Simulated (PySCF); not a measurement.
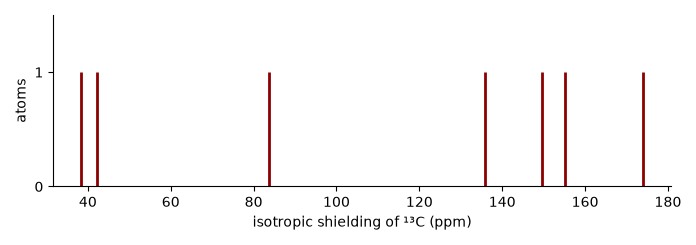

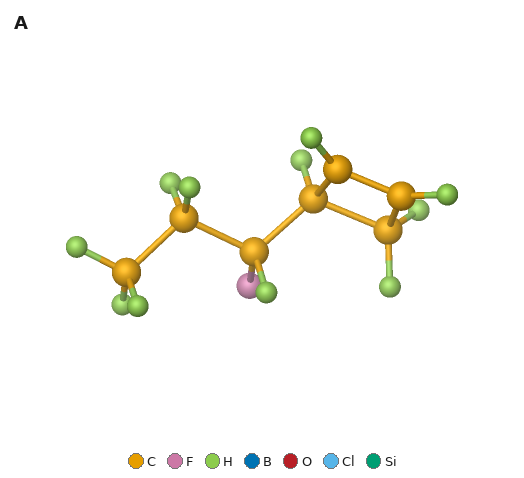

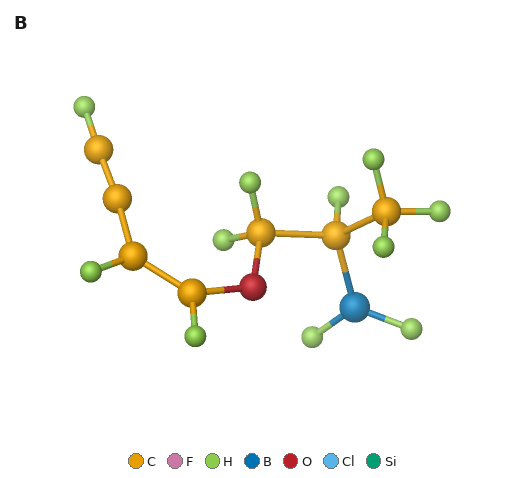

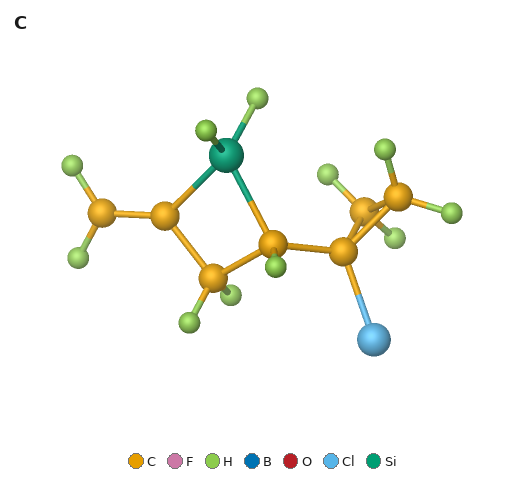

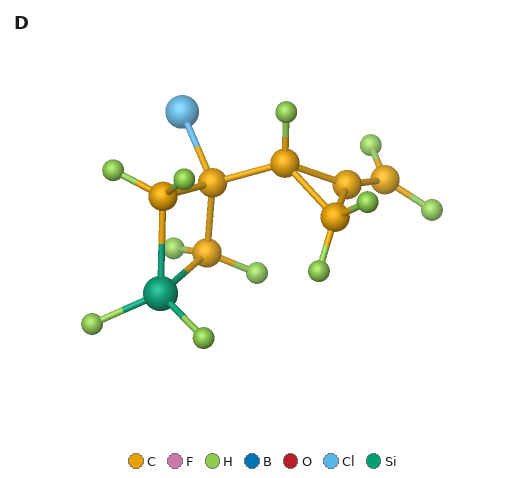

The sticks are computed shieldings of one of the molecules, for one fixed geometry (GFN2-xTB) with near-equal lines merged to their mean. Low shielding means a high chemical shift. Method: GIAO PBE0/pcSseg-1 NMR shielding, non-relativistic, gas phase (PySCF 2.14.0).

Match the spectrum to a structure.

A, `CC[C@@H](F)[C@H]1C=CC1`. Its 7 C atoms give lines at 38.4, 42.3, 83.8, 135.8, 149.5, 155.3, 173.9 ppm.

The geometry is semi-empirical. Around B, Si such bond lengths and angles can be off by a tenth of an ångström or more and by several degrees, and values that hang on the shape move with them.

Timing: 4 timed runs behind this (PBE0/pcSseg-1 NMR shielding; inputs of 19 to 20 atoms) took 57 s to 1.8 min of wall time each, on one thread of Arm Neoverse N1. The hosts were shared with other jobs.
